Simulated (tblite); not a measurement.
# Geometry relaxation of C$_{3}$H$_{10}$AlN

C$_{3}$H$_{10}$AlN, computed with GFN1-xTB, R-SCC (tblite 0.8.0).

The geometry comes from this level: PBE0-D4/def2-TZVP.

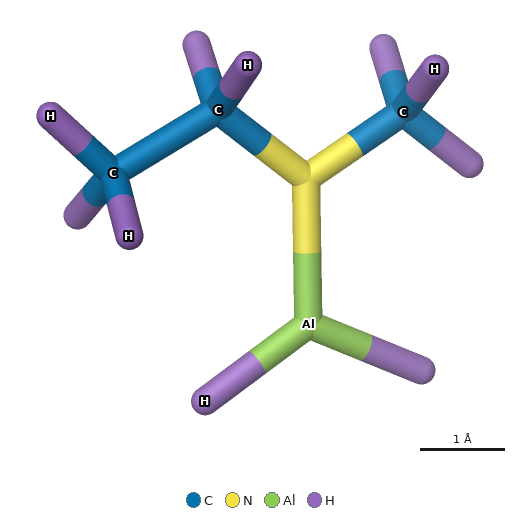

Figure 1. The structure as given in the input (stick view, seen at a tilt). Sticks mark near contacts. Bond lengths as drawn: Al–H 1.58 Å, Al–N 1.78 Å, C–C 1.51 Å, C–H 1.09 to 1.10 Å and C–N 1.45 Å.

### The input (calc.py)
```python
# GFN1-xTB geometry optimisation
import json
import numpy as np
from tblite.interface import Calculator
from tblite.interface import symbols_to_numbers
from scipy.optimize import minimize

symbols = list(map(str, np.loadtxt("geom.xyz", skiprows=2, usecols=0, dtype=str, ndmin=1)))
numbers = np.array(symbols_to_numbers(symbols))
positions = np.loadtxt("geom.xyz", skiprows=2, usecols=(1, 2, 3), ndmin=2) / 0.529177210903

calc = Calculator("GFN1-xTB", numbers, positions, charge=0, uhf=0)
calc.set("verbosity", 0)
calc.set("accuracy", 0.01)
last, frames, energies, grads = [None], [], [], []

def fun(x):
    calc.update(x.reshape(-1, 3))
    last[0] = calc.singlepoint(last[0])
    return float(last[0].get('energy')), last[0].get('gradient').ravel()

def show(x):
    e, g = fun(x)
    frames.append(x.reshape(-1, 3).tolist())
    energies.append(e)
    grads.append(g.reshape(-1, 3).tolist())
    print(f"{len(energies) - 1:4d} {e:16.9f} {np.abs(g).max():12.3e} {np.linalg.norm(g):12.3e}")

print("step      energy/Eh       max grad     grad norm")
show(positions.ravel())
opt = minimize(fun, positions.ravel(), jac=True, method="BFGS", callback=show, options={"gtol": 3e-05, "maxiter": 500})
print("converged:", opt.success, "-", opt.message)
fun(opt.x)
res = last[0]
final = opt.x.reshape(-1, 3)
print("final geometry (angstrom)")
for s, p in zip(symbols, final * 0.529177210903):
    print(f"{s:<2} {p[0]:12.6f} {p[1]:12.6f} {p[2]:12.6f}")
print(f"E(total): {res.get('energy'):.8f} Eh")
eps = np.atleast_2d(res.get("orbital-energies")) * 27.211386
occ = np.atleast_2d(res.get("orbital-occupations"))
filled = occ.sum(axis=0) if eps.shape[0] == 1 else occ[0]
homo = np.nonzero(filled > 0.5)[0].max()
print("  MO   occupation   energy/eV")
for i in range(max(0, homo - 4), min(eps.shape[1], homo + 5)):
    print(f"{i + 1:4d} {filled[i]:10.4f} {eps[0, i]:12.4f}")
mu = res.get("dipole") * 2.541746
print(f"dipole: {np.linalg.norm(mu):.4f} D, components " + " ".join(f"{c:.4f}" for c in mu))
q = res.get("charges")
print("Charges:", " ".join(f"{s}{i + 1}={c:+.4f}" for i, (s, c) in enumerate(zip(symbols, q))))
out = {k: np.asarray(res.get(k)).tolist() for k in ("energy", "gradient", "charges", "dipole", "orbital-energies", "orbital-occupations")}
out.update(symbols=symbols, positions=(positions * 0.529177210903).tolist(), final=final.tolist(), frames=frames, step_energies=energies, grads=grads, success=bool(opt.success))
json.dump(out, open("results.json", "w"))
```

### File geom.xyz
```
15

C      0.222400     1.450100    -1.273300
C      0.239200    -0.035300    -0.990500
N     -0.070000    -0.384900     0.377700
C     -0.032300    -1.818900     0.569400
Al    -0.463000     0.678700     1.747600
H      0.464700     1.632900    -2.322200
H      0.953900     1.983800    -0.661200
H     -0.759800     1.886100    -1.074100
H      1.228900    -0.441500    -1.253800
H     -0.473400    -0.538800    -1.663400
H     -0.265800    -2.078900     1.604200
H     -0.757900    -2.330500    -0.078600
H      0.959700    -2.230000     0.334400
H     -0.748100    -0.076000     3.111800
H     -0.520400     2.252500     1.601100
```

Run on 1 thread of Intel Xeon @ 2.50GHz (Skylake/Cascade Lake), 189 GiB of memory available, shared host.

Command:
```bash
python calc.py
```

### Output
```
step      energy/Eh       max grad     grad norm
   0    -16.200436968    1.840e-02    4.315e-02
   1    -16.201901596    1.566e-02    2.733e-02
   2    -16.203222905    6.973e-03    1.586e-02
   3    -16.203496753    5.102e-03    1.025e-02
   4    -16.203602151    2.641e-03    4.800e-03
   5    -16.203629410    1.403e-03    3.706e-03
   6    -16.203654653    1.316e-03    3.739e-03
   7    -16.203676950    1.989e-03    3.576e-03
   8    -16.203695417    1.721e-03    2.954e-03
   9    -16.203708682    1.125e-03    2.644e-03
  10    -16.203721321    9.888e-04    2.734e-03
  11    -16.203734214    9.619e-04    2.722e-03
  12    -16.203745218    8.405e-04    2.298e-03
  13    -16.203752753    8.158e-04    1.818e-03
  14    -16.203757936    6.540e-04    1.616e-03
  15    -16.203762240    5.345e-04    1.556e-03
  16    -16.203766209    4.818e-04    1.445e-03
  17    -16.203769516    5.051e-04    1.234e-03
  18    -16.203771796    4.569e-04    9.971e-04
  19    -16.203773221    3.472e-04    8.117e-04
  20    -16.203774216    2.511e-04    7.003e-04
  21    -16.203775028    2.207e-04    6.371e-04
  22    -16.203775679    2.144e-04    5.672e-04
  23    -16.203776158    1.914e-04    4.874e-04
  24    -16.203776537    1.567e-04    4.575e-04
  25    -16.203776934    1.916e-04    5.002e-04
  26    -16.203777433    2.226e-04    5.749e-04
  27    -16.203778024    2.204e-04    5.977e-04
  28    -16.203778578    2.093e-04    5.099e-04
  29    -16.203778945    1.745e-04    3.690e-04
  30    -16.203779134    1.021e-04    2.802e-04
  31    -16.203779251    8.466e-05    2.524e-04
  32    -16.203779366    9.688e-05    2.603e-04
  33    -16.203779499    1.622e-04    2.755e-04
  34    -16.203779625    1.485e-04    2.538e-04
  35    -16.203779716    6.962e-05    2.077e-04
  36    -16.203779784    8.179e-05    1.948e-04
  37    -16.203779860    1.010e-04    2.214e-04
  38    -16.203779955    1.390e-04    2.423e-04
  39    -16.203780038    9.942e-05    1.956e-04
  40    -16.203780082    3.597e-05    1.194e-04
  41    -16.203780101    3.672e-05    9.545e-05
  42    -16.203780117    5.852e-05    1.030e-04
  43    -16.203780137    6.099e-05    1.091e-04
  44    -16.203780155    3.340e-05    8.881e-05
  45    -16.203780165    2.952e-05    5.958e-05
converged: True - Optimization terminated successfully.
final geometry (angstrom)
C      0.223175     1.445615    -1.275688
C      0.248588    -0.054615    -1.025057
N     -0.072898    -0.360569     0.383370
C     -0.031097    -1.826447     0.566100
Al    -0.475348     0.718331     1.789253
H      0.462551     1.657533    -2.318365
H      0.957119     1.951095    -0.637958
H     -0.770105     1.852291    -1.054590
H      1.245658    -0.447555    -1.277621
H     -0.476457    -0.546055    -1.692242
H     -0.268041    -2.072206     1.610278
H     -0.761356    -2.328727    -0.081146
H      0.963706    -2.227727     0.334090
H     -0.742595    -0.047875     3.083986
H     -0.524800     2.236211     1.624689
E(total): -16.20378016 Eh
  MO   occupation   energy/eV
  11     2.0000     -12.9501
  12     2.0000     -12.6586
  13     2.0000     -12.1122
  14     2.0000     -11.8218
  15     2.0000      -9.6308
  16     0.0000      -5.2585
  17     0.0000      -3.6464
  18     0.0000      -3.4154
  19     0.0000      -3.2433
dipole: 0.6286 D, components 0.1462 -0.2938 -0.5362
Charges: C1=-0.0793 C2=+0.1032 N3=-0.4548 C4=+0.0743 Al5=+0.4174 H6=+0.0256 H7=+0.0374 H8=+0.0374 H9=+0.0095 H10=+0.0095 H11=+0.0264 H12=+0.0133 H13=+0.0133 H14=-0.1173 H15=-0.1158
```

### Trajectory as extended XYZ (Å, eV, eV/Å), 7 of the 46 frames kept, from step=0 to step=45
```
15
Properties=species:S:1:pos:R:3:forces:R:3 step=0 energy=-440.83635
C     0.2224    1.4501   -1.2733   -0.0009   0.2964  -0.0584
C     0.2392   -0.0353   -0.9905    0.2499  -0.5558  -0.9221
N    -0.0700   -0.3849    0.3777   -0.1731   0.6720   0.5575
C    -0.0323   -1.8189    0.5694    0.1326  -0.8148  -0.3418
Al   -0.4630    0.6787    1.7476   -0.2666   0.6430   0.9460
H     0.4647    1.6329   -2.3222   -0.0030  -0.0503   0.0243
H     0.9539    1.9838   -0.6612    0.1012  -0.0245   0.0982
H    -0.7598    1.8861   -1.0741   -0.1328  -0.0381   0.0422
H     1.2289   -0.4415   -1.2538    0.1326   0.0658  -0.0576
H    -0.4734   -0.5388   -1.6634   -0.0958   0.0540  -0.1116
H    -0.2658   -2.0789    1.6042   -0.0543   0.0362   0.2149
H    -0.7579   -2.3305   -0.0786   -0.0348  -0.0260  -0.0130
H     0.9597   -2.2300    0.3344    0.0377  -0.0211   0.0051
H    -0.7481   -0.0760    3.1118    0.0922   0.2414  -0.4392
H    -0.5204    2.2525    1.6011    0.0151  -0.4780   0.0555
15
Properties=species:S:1:pos:R:3:forces:R:3 step=8 energy=-440.92501
C     0.2238    1.4510   -1.2790    0.0003   0.0060  -0.0027
C     0.2449   -0.0480   -1.0116    0.0207   0.0097  -0.0885
N    -0.0753   -0.3622    0.3942    0.0098   0.0052  -0.0418
C    -0.0309   -1.8286    0.5663    0.0013  -0.0620   0.0098
Al   -0.4774    0.7125    1.7988    0.0000   0.0149  -0.0043
H     0.4652    1.6408   -2.3262   -0.0042   0.0053   0.0164
H     0.9589    1.9698   -0.6541    0.0117  -0.0290   0.0197
H    -0.7660    1.8714   -1.0697   -0.0163  -0.0308   0.0128
H     1.2423   -0.4396   -1.2669   -0.0043  -0.0124   0.0066
H    -0.4795   -0.5379   -1.6812    0.0022  -0.0119   0.0080
H    -0.2666   -2.0829    1.6085   -0.0040   0.0080   0.0146
H    -0.7595   -2.3332   -0.0818   -0.0084   0.0336  -0.0062
H     0.9629   -2.2324    0.3323    0.0065   0.0346  -0.0024
H    -0.7435   -0.0568    3.0882   -0.0072   0.0060   0.0295
H    -0.5212    2.2254    1.6112   -0.0080   0.0229   0.0285
15
Properties=species:S:1:pos:R:3:forces:R:3 step=15 energy=-440.92683
C     0.2241    1.4477   -1.2797   -0.0001  -0.0178   0.0046
C     0.2474   -0.0518   -1.0209    0.0048  -0.0098  -0.0179
N    -0.0739   -0.3599    0.3877   -0.0017   0.0106   0.0044
C    -0.0311   -1.8264    0.5662    0.0033  -0.0217  -0.0084
Al   -0.4771    0.7143    1.7967   -0.0002   0.0100  -0.0011
H     0.4644    1.6497   -2.3248   -0.0050   0.0016   0.0205
H     0.9607    1.9555   -0.6467   -0.0181   0.0040   0.0013
H    -0.7694    1.8567   -1.0637    0.0148   0.0058   0.0091
H     1.2455   -0.4441   -1.2731   -0.0220  -0.0076   0.0001
H    -0.4789   -0.5426   -1.6881    0.0204  -0.0053   0.0103
H    -0.2671   -2.0807    1.6096    0.0042   0.0275  -0.0248
H    -0.7616   -2.3259   -0.0838    0.0156  -0.0002   0.0104
H     0.9648   -2.2249    0.3315   -0.0185  -0.0022   0.0023
H    -0.7451   -0.0500    3.0936    0.0044   0.0070  -0.0194
H    -0.5247    2.2319    1.6246   -0.0019  -0.0019   0.0086
15
Properties=species:S:1:pos:R:3:forces:R:3 step=22 energy=-440.92720
C     0.2239    1.4455   -1.2782   -0.0002  -0.0009   0.0007
C     0.2481   -0.0537   -1.0231    0.0009  -0.0110  -0.0013
N    -0.0734   -0.3592    0.3854   -0.0024   0.0019   0.0092
C    -0.0308   -1.8254    0.5647   -0.0001  -0.0080   0.0024
Al   -0.4766    0.7167    1.7940    0.0020  -0.0029  -0.0069
H     0.4636    1.6523   -2.3217    0.0006   0.0052  -0.0035
H     0.9582    1.9531   -0.6430    0.0049   0.0012   0.0063
H    -0.7687    1.8544   -1.0593   -0.0075   0.0005   0.0032
H     1.2445   -0.4485   -1.2750    0.0046   0.0051  -0.0009
H    -0.4767   -0.5469   -1.6893   -0.0041   0.0045  -0.0031
H    -0.2672   -2.0746    1.6083    0.0003   0.0009  -0.0019
H    -0.7608   -2.3262   -0.0842    0.0029   0.0002   0.0053
H     0.9644   -2.2252    0.3308   -0.0050  -0.0003   0.0035
H    -0.7443   -0.0475    3.0901    0.0024  -0.0030  -0.0091
H    -0.5260    2.2343    1.6296    0.0006   0.0066  -0.0039
15
Properties=species:S:1:pos:R:3:forces:R:3 step=30 energy=-440.92729
C     0.2235    1.4452   -1.2767   -0.0002   0.0018   0.0003
C     0.2484   -0.0546   -1.0242    0.0003  -0.0013  -0.0009
N    -0.0731   -0.3601    0.3843   -0.0010   0.0053   0.0026
C    -0.0310   -1.8261    0.5658    0.0003  -0.0010  -0.0011
Al   -0.4757    0.7188    1.7903    0.0005  -0.0023  -0.0013
H     0.4629    1.6553   -2.3196    0.0003   0.0006  -0.0015
H     0.9577    1.9514   -0.6400    0.0015   0.0015   0.0038
H    -0.7695    1.8527   -1.0565   -0.0033   0.0012   0.0025
H     1.2455   -0.4478   -1.2759   -0.0025  -0.0014  -0.0042
H    -0.4772   -0.5463   -1.6906    0.0043  -0.0010  -0.0026
H    -0.2677   -2.0735    1.6097    0.0003   0.0005  -0.0016
H    -0.7609   -2.3277   -0.0824   -0.0024  -0.0011   0.0022
H     0.9638   -2.2267    0.3326    0.0012  -0.0009   0.0032
H    -0.7427   -0.0488    3.0840   -0.0007   0.0002   0.0031
H    -0.5258    2.2372    1.6284    0.0013  -0.0020  -0.0046
15
Properties=species:S:1:pos:R:3:forces:R:3 step=38 energy=-440.92732
C     0.2233    1.4456   -1.2759    0.0001  -0.0025  -0.0001
C     0.2485   -0.0545   -1.0249    0.0003  -0.0036  -0.0005
N    -0.0729   -0.3604    0.3836   -0.0012   0.0072   0.0032
C    -0.0311   -1.8262    0.5661    0.0002  -0.0018  -0.0006
Al   -0.4755    0.7186    1.7897    0.0011  -0.0014  -0.0041
H     0.4627    1.6567   -2.3188   -0.0002   0.0018   0.0004
H     0.9573    1.9513   -0.6385    0.0003   0.0003   0.0004
H    -0.7700    1.8525   -1.0550   -0.0006   0.0002   0.0001
H     1.2455   -0.4478   -1.2775    0.0002   0.0017   0.0009
H    -0.4764   -0.5463   -1.6920   -0.0007   0.0016   0.0006
H    -0.2679   -2.0728    1.6101   -0.0006   0.0017   0.0017
H    -0.7613   -2.3283   -0.0812   -0.0008  -0.0022  -0.0021
H     0.9637   -2.2273    0.3339    0.0019  -0.0021  -0.0013
H    -0.7425   -0.0486    3.0836   -0.0005   0.0014   0.0022
H    -0.5251    2.2368    1.6258    0.0004  -0.0022  -0.0009
15
Properties=species:S:1:pos:R:3:forces:R:3 step=45 energy=-440.92732
C     0.2232    1.4456   -1.2757   -0.0001   0.0003   0.0003
C     0.2486   -0.0546   -1.0251    0.0000   0.0004   0.0000
N    -0.0729   -0.3606    0.3834    0.0000   0.0000  -0.0001
C    -0.0311   -1.8264    0.5661    0.0000   0.0003  -0.0001
Al   -0.4753    0.7183    1.7893   -0.0001  -0.0010   0.0008
H     0.4626    1.6575   -2.3184   -0.0001  -0.0003   0.0006
H     0.9571    1.9511   -0.6380   -0.0004   0.0000   0.0000
H    -0.7701    1.8523   -1.0546    0.0003   0.0000   0.0001
H     1.2457   -0.4476   -1.2776    0.0002  -0.0002  -0.0001
H    -0.4765   -0.5461   -1.6922   -0.0001  -0.0003  -0.0001
H    -0.2680   -2.0722    1.6103    0.0000  -0.0011   0.0001
H    -0.7614   -2.3287   -0.0811    0.0001  -0.0004  -0.0004
H     0.9637   -2.2277    0.3341    0.0001  -0.0004  -0.0003
H    -0.7426   -0.0479    3.0840    0.0001   0.0013  -0.0004
H    -0.5248    2.2362    1.6247    0.0000   0.0015  -0.0004
```

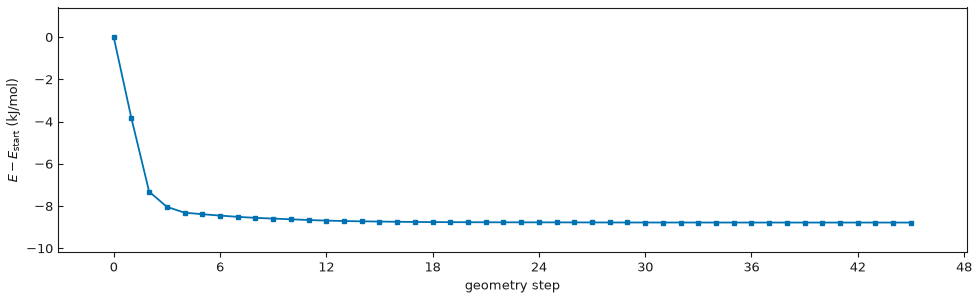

Figure 2. Progress of the relaxation, step by step (steps are counted from 0).

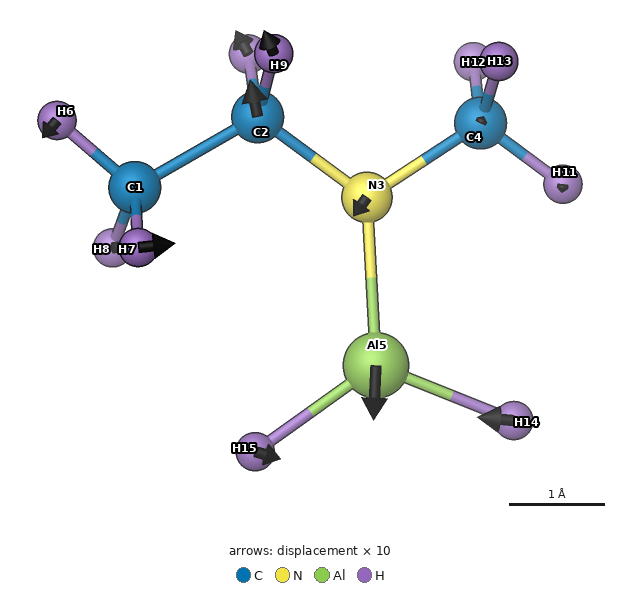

Figure 3. The starting structure with the displacements as black arrows, magnified 10 times (ball-and-stick view, seen at a tilt). The two geometries are laid on each other by the best rigid fit. Al5 moves most after the best rigid fit: 0.059 Å. Largest moves by element: Al 0.059 Å, C 0.041 Å, H 0.040 Å, N 0.025 Å. Distances before and after: Al5–H14 1.585 → 1.528 Å, N3–Al5 1.778 → 1.817 Å, C2–N3 1.446 → 1.477 Å, C1–C2 1.512 → 1.521 Å. Among the angles that change: C1–C2–N3 114.3° → 111.0°, C2–N3–C4 111.1° → 108.5°, H14–Al5–H15 123.2° → 125.7°. After 45 geometry steps the energy has fallen by 8.78 kJ/mol. The largest force component goes from 0.95 to 0.0015 eV/Å. (Atoms are counted from 1 in the order of the input.)

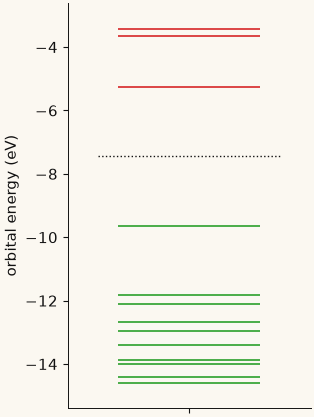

Figure 4. Orbital energies near the frontier; the dotted line parts filled from empty levels, and levels within 0.02 eV of each other stand side by side. Highest filled −9.63 eV, lowest empty −5.26 eV, 4.37 eV apart.

### Results in brief

```json
{"quantity": "outcome", "value": "converged"}
{"quantity": "total energy", "value": "−16.203780 hartree"}
{"quantity": "basis functions", "value": "45"}
{"quantity": "largest force", "value": "0.002 eV/Å"}
{"quantity": "HOMO", "value": "−9.63 eV"}
{"quantity": "LUMO", "value": "−5.26 eV"}
{"quantity": "dipole moment", "value": "0.63 D"}
{"quantity": "wall time", "value": "3 s"}
{"quantity": "peak memory", "value": "0.085 GiB"}
```
